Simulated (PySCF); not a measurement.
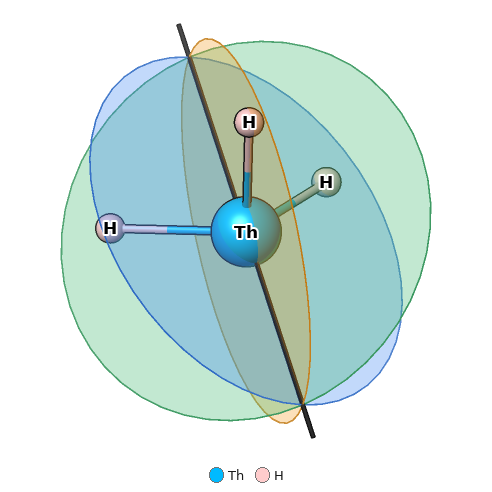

All proper rotation axes (lines) and mirror planes (discs) of the structure are drawn in. Depth is shown by fading: the farther an atom, the more it takes the colour of the background. Charge +1, singlet. The geometry was computed by an optimisation with PBE0/RSC97/def2-TZVP with core potentials.

**What is the order of each axis, and which point group results?**

It has 1 C3 axis and 3 mirror planes. Point group C3v. The group has 6 operations. The geometry is achiral, and symmetry allows a dipole moment.

The search tried a few shapes and spins; others may lie lower.

Cost: the run behind this (4 atoms in its input) took 18 s on 4 threads (processor not recorded).
